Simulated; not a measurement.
Run report: P₂ (charge +1), geometry relaxation

- system: P₂, charge +1, multiplicity 2
- method: UKS PBE0-D4/def2-TZVPP

Figures and captions count atoms from 1; the log counts them from 0 in places.

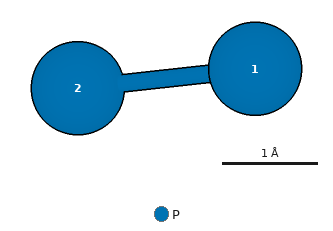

The structure as given in the input (ball-and-stick view, seen at an oblique angle; atoms are numbered from 1 in the order of the input).

### Input
```yaml
crystal:
  periodic: [false, false, false]
  atoms:
    - { symbol: P, position_ang: [0.0, 0.0, -0.04507487] }
    - { symbol: P, position_ang: [0.0, 0.0, 1.96602487] }
magnetization:
  spin_polarized: true
  initial_magnetization: 1
total_charge: 1
basis:
  gaussian: { orbitals: def2-TZVPP }
hamiltonian:
  xc: pbe0
  dispersion: d4
relax:
  f_tol: 0.002
  max_steps: 150
```

Run as:
```bash
dft run input.yaml --threads 2 --pin off --max-ram 5120MiB --backend cpu --events-out ev --progress --plain --runs-dir out
```

### What the program printed
```
The last accepted step is kept in [file] (removed where the run ends without a failure and the disk answers)
Engine: dft, aarch64-unknown-linux-gnu
Functional definition: PBE0
  parameter a = 0.25
  parameter kappa = 0.804
  parameter beta = 0.06672455060314922
  exchange = (1 - a)*pbe_x(kappa = kappa, mu = beta*pi^2/3) + a*exact_x
  correlation = pbe_c(beta = beta)
600 factors; their error is unknown
mean field evaluation 1: about -18558.8345 eV, gradient 1.5e1 eV
mean field evaluation 2: about -18559.4392 eV, gradient 1.1e1 eV
mean field evaluation 4: about -18559.9684 eV, gradient 1.8e-1 eV
mean field evaluation 8: about -18559.9742 eV, gradient 1.7e-3 eV
mean field evaluation 16: about -18559.5445 eV, gradient 3.9e0 eV
mean field -18559.97418231 eV, -682.0664707977 hartree, gradient 1.8e-5 eV, S^2 0.754140; 2 other end points of the search recorded, 0 dependent functions left out
the calculation of the forces begins
reference -18559.97420292 eV, -682.0664715550 hartree; 15, 14 occupied and 69, 70 virtual orbitals, 600 factors
relax step   1: F+E_penalty+E_count = -18560.00861028 eV  Δ(F+E_penalty+E_count) = +0.000e0 eV  max|allowed force component| = 1.243e0 eV/Å  Δτ_max = 0.0000 Å  (59 SCF iters, accepted)
these checks for a lower state are left out or cut short: starts, cluster_reference, orbital_swaps, neighbouring_geometries, increment
600 factors; their error is unknown
mean field evaluation 32: about -18559.9984 eV, gradient 2.0e-5 eV
mean field -18559.99841224 eV, -682.0673612310 hartree, gradient 2.0e-5 eV, S^2 0.754166; 0 other end points of the search recorded, 0 dependent functions left out
the calculation of the forces begins
reference -18559.99843293 eV, -682.0673619914 hartree; 15, 14 occupied and 69, 70 virtual orbitals, 600 factors
relax step   2: F+E_penalty+E_count = -18560.03288366 eV  Δ(F+E_penalty+E_count) = -2.427e-2 eV  max|allowed force component| = 5.654e-1 eV/Å  Δτ_max = 0.0318 Å  (54 SCF iters, accepted)
these checks for a lower state are left out or cut short: starts, cluster_reference, orbital_swaps, neighbouring_geometries, increment
600 factors; their error is unknown
mean field -18560.00344164 eV, -682.0675460583 hartree, gradient 1.1e-5 eV, S^2 0.754159; 0 other end points of the search recorded, 0 dependent functions left out
the calculation of the forces begins
reference -18560.00346231 eV, -682.0675468177 hartree; 15, 14 occupied and 69, 70 virtual orbitals, 600 factors
relax step   3: F+E_penalty+E_count = -18560.03790171 eV  Δ(F+E_penalty+E_count) = -5.018e-3 eV  max|allowed force component| = 9.098e-3 eV/Å  Δτ_max = 0.0088 Å  (59 SCF iters, accepted)
these checks for a lower state are left out or cut short: starts, cluster_reference, orbital_swaps, neighbouring_geometries, increment
600 factors; their error is unknown
mean field -18560.00344321 eV, -682.0675461159 hartree, gradient 1.6e-5 eV, S^2 0.754159; 0 other end points of the search recorded, 0 dependent functions left out
the calculation of the forces begins
reference -18560.00346388 eV, -682.0675468753 hartree; 15, 14 occupied and 69, 70 virtual orbitals, 600 factors
relax step   4: F+E_penalty+E_count = -18560.03790308 eV  Δ(F+E_penalty+E_count) = -1.370e-6 eV  max|allowed force component| = 5.120e-5 eV/Å  Δτ_max = 0.0001 Å  (49 SCF iters, accepted)
600 factors; their error is unknown
mean field evaluation 64: about -18559.5367 eV, gradient 6.1e-1 eV
```

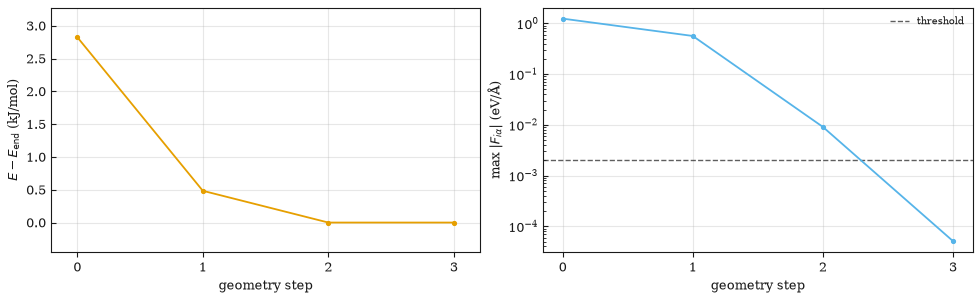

Progress of the relaxation, step by step (the first geometry is step 0 here and step 1 in the log).

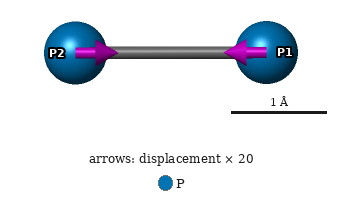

The starting structure with the displacements as pink arrows, magnified 20 times (ball-and-stick view, seen at a tilt). The two geometries are laid on each other by the best rigid fit. The largest moves after the best rigid fit, 0.023 Å, are those of P1 and P2. Distances before and after: P1–P2 2.011 → 1.966 Å. The energy falls by 2.83 kJ/mol in 3 geometry steps. Largest force component: 1.2 eV/Å at the start, under 0.0001 eV/Å at the end. (Atoms are counted from 1 in the order of the input.)

```
mean field -18560.00344321 eV, -682.0675461159 hartree, gradient 1.6e-5 eV, S^2 0.754159; 5 other end points of the search recorded, 0 dependent functions left out
the calculation of the forces begins
reference -18560.00346388 eV, -682.0675468753 hartree; 15, 14 occupied and 69, 70 virtual orbitals, 600 factors
Total energy: -18560.03792375 eV, -682.0688132521 hartree
Atom 0 at    -0.000000     0.000000    -0.022288 Å, force    -0.000000    -0.000000    -0.000051 eV/Å
Atom 1 at     0.000000    -0.000000     1.943238 Å, force     0.000000     0.000000     0.000051 eV/Å
Dipole moment:     0.000000     0.000000    -0.000000 e Å
```

### Trajectory as extended XYZ (Å, eV, eV/Å), 4 frames, from step=1 to step=4
```
2
Properties=species:S:1:pos:R:3:forces:R:3 step=1 energy=-18560.00861
P     0.0000    0.0000   -0.0451    0.0000   0.0000   1.2425
P     0.0000    0.0000    1.9660    0.0000   0.0000  -1.2425
2
Properties=species:S:1:pos:R:3:forces:R:3 step=2 energy=-18560.03288
P     0.0000    0.0000   -0.0133    0.0000   0.0000  -0.5654
P     0.0000    0.0000    1.9342    0.0000   0.0000   0.5654
2
Properties=species:S:1:pos:R:3:forces:R:3 step=3 energy=-18560.03790
P     0.0000    0.0000   -0.0221    0.0000   0.0000  -0.0091
P     0.0000    0.0000    1.9431    0.0000   0.0000   0.0091
2
Properties=species:S:1:pos:R:3:forces:R:3 step=4 energy=-18560.03790
P     0.0000    0.0000   -0.0223    0.0000   0.0000  -0.0001
P     0.0000    0.0000    1.9432    0.0000   0.0000   0.0001
```

### Summary

```tsv
quantity	value
outcome	converged
total energy	−18560.0379 eV
mean-field energy	−18560.0035 eV
⟨S²⟩	0.754
SCF solution under orbital rotations	stable
largest force (length of the vector) at the end	under 0.001 eV/Å
hardware	2 threads of Arm Neoverse V1, 112 GiB of memory available, shared host
wall time	10 s (CPU time 20 s)
peak memory	0.18 GiB
```
